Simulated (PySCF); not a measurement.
C₄H₁₃BN₂Si (SMILES CN(C)[BH2-][N+]#CC[SiH3])

Input file:

```
{"job": {"kind": "nmr", "xc": "PBE0", "basis": "pcSseg-1"}, "charge": 0, "multiplicity": 1}
C     -1.293676    -0.544396     1.393379
N     -1.834054    -0.349957     0.083092
C     -1.728040     1.019288    -0.332260
B     -1.587223    -1.413905    -0.944934
N     -0.077938    -1.285566    -1.241487
C      0.956781    -0.790055    -1.108205
C      2.246516    -0.216528    -0.957442
Si     2.514267     0.425595     0.842564
H     -0.199447    -0.338937     1.433740
H     -1.458707    -1.572661     1.707498
H     -1.776426     0.129042     2.109535
H     -2.221505     1.145701    -1.293067
H     -2.205380     1.677686     0.400775
H     -0.673264     1.346067    -0.436440
H     -1.735869    -2.513955    -0.523467
H     -2.129753    -1.196568    -1.979038
H      3.003888    -0.963996    -1.201141
H      2.351836     0.609447    -1.663246
H      1.617091     1.552966     1.068338
H      2.308832    -0.685112     1.765696
H      3.913151     0.863733     0.875640
```

Command:

```sh
OMP_NUM_THREADS=1 python probes_run.py task.json out
```

Geometry: GFN2-xTB.

These are results of PBE0/pcSseg-1, SCF density, gas phase, non-relativistic in PySCF, not measurements.

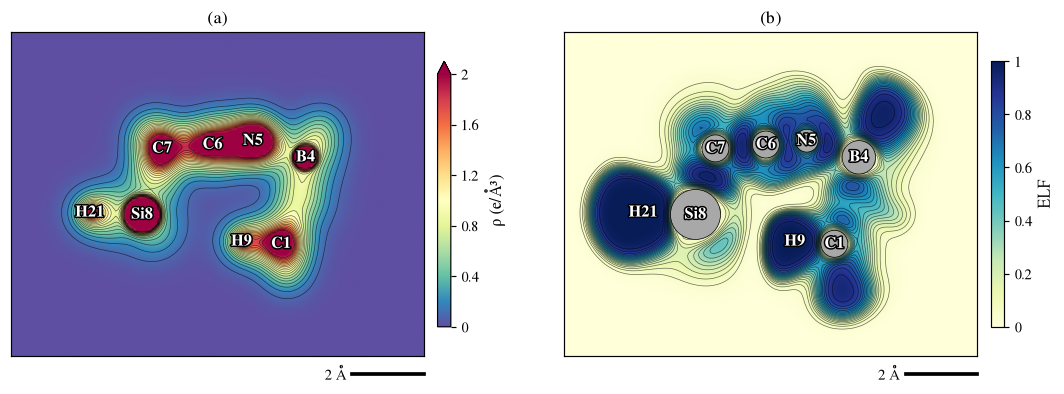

Figure 1. (a) total electron density; (b) electron localisation function on the plane of atoms C7, Si8 and H21. Grey discs cover the atomic cores in the ELF map.

Q: What does the map show?

A: Atoms in the plane: C, B, N, Si and H. C–N (1.15 Å): ρ is about 3.4 e/Å³ halfway; the ELF peaks at about 0.85 between the atoms: a short, multiple covalent bond. C–C (1.42 Å): ρ is about 1.9 e/Å³ halfway; the ELF peaks at about 0.95 between the atoms, as expected for localised, covalent bonding. C–Si (1.93 Å): ρ is about 0.86 e/Å³ halfway; the ELF peaks at about 0.95 between the atoms; a shared electron pair. C–H (1.11 Å): ρ at the midpoint is about 1.9 e/Å³; the ELF climbs to about 1 towards the hydrogen, as it does in any bond to H: a covalent bond by its length. B–N (1.54 Å): the density is about 1.3 e/Å³ at the midpoint; the ELF peaks at about 0.95 between the atoms, as expected for a polar covalent bond.

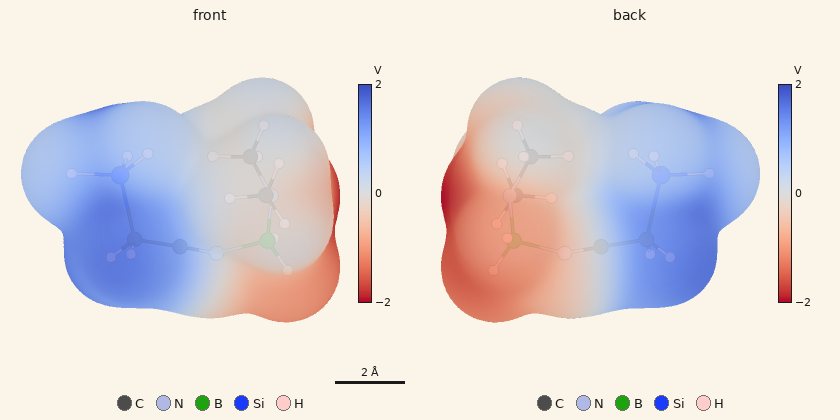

Figure 2. The molecular electrostatic potential painted on the density surface at 0.001 e/bohr³, seen from the front and from behind; the colour scale runs from red (negative) to blue (positive).

Q: Where is the surface potential most negative and most positive?

A: The most negative region (about −1.9 V) lies over N2, the most positive (about +1.6 V) over Si8, H17 and H18. N2 is a likely acceptor of a hydrogen bond.

Q: What dipole moment does the calculation give?

A: Its dipole moment is 6.76 D.

The PBE0/pcSseg-1 NMR shielding run behind this (21 atoms in its input) took 99 s on one thread of Arm Neoverse N1, with a peak memory of 1 GiB. The host was shared with other jobs.
